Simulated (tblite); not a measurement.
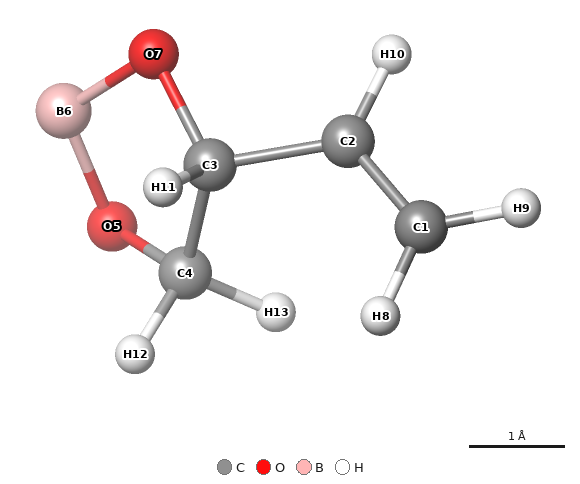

This is the input geometry for a relaxation of C₄H₆BO₂ (multiplicity 2). The picture is a ball-and-stick view, seen at a tilt.

Level of theory: tblite 0.8.0, GFN2-xTB geometry optimisation, gas phase.

```xyz
13

C     1.9596   -0.2244    0.5565
C     1.0991   -0.2372   -0.4856
C    -0.2027    0.4890   -0.4252
C    -1.2035   -0.1472    0.5666
O    -2.3773   -0.4828   -0.1107
B    -2.2069    0.3278   -1.3083
O    -0.8122    0.4621   -1.6983
H     1.7132    0.3217    1.4724
H     2.9027   -0.7514    0.4954
H     1.3810   -0.7805   -1.3727
H    -0.0208    1.5530   -0.1489
H    -1.4423    0.5511    1.4024
H    -0.7942   -1.0809    1.0388
```

> What does the optimiser find from here?

H8 moves most after the best rigid fit: 1.10 Å. By element the largest moves are H 1.10 Å, C 0.41 Å, O 0.41 Å, B 0.39 Å. Some distances before and after: B6–O7 1.454 → 1.347 Å, O5–B6 1.456 → 1.354 Å, C3–O7 1.412 → 1.447 Å, C4–O5 1.396 → 1.428 Å. Bond angles that change, for instance: C4–O5–B6 99.6° → 108.5°, C3–O7–B6 100.0° → 108.9°, C3–C2–H10 120.5° → 114.7°. Among other motions, torsion angles change about C2–C3 by about 55°. After 94 geometry steps the energy has fallen by 20.6 kcal/mol. The run took 0.45 s on 1 thread of Arm Neoverse V1, on a shared host.

Final geometry:

```xyz
13

C     2.2012   -0.0148    0.3066
C     1.0281   -0.3742   -0.1829
C    -0.1994    0.4724   -0.1194
C    -1.4001   -0.2498    0.5418
O    -2.4125   -0.2909   -0.4640
B    -1.9290    0.2965   -1.5840
O    -0.6690    0.7559   -1.4581
H     2.3433    0.9318    0.8009
H     3.0647   -0.6531    0.2368
H     0.8981   -1.3213   -0.6889
H     0.0155    1.4346    0.3575
H    -1.7903    0.2897    1.4078
H    -1.1549   -1.2765    0.8284
```

The end point in the same view:

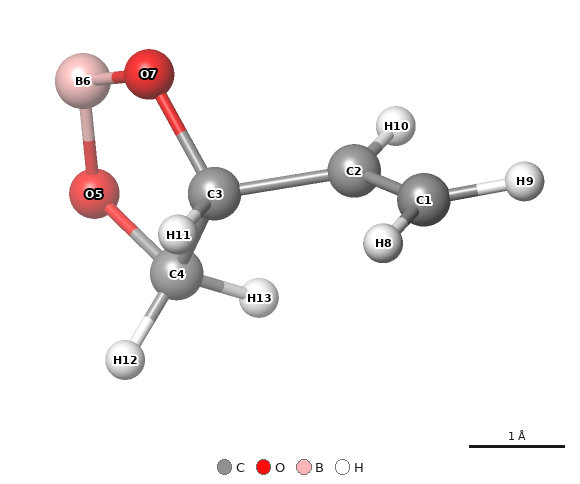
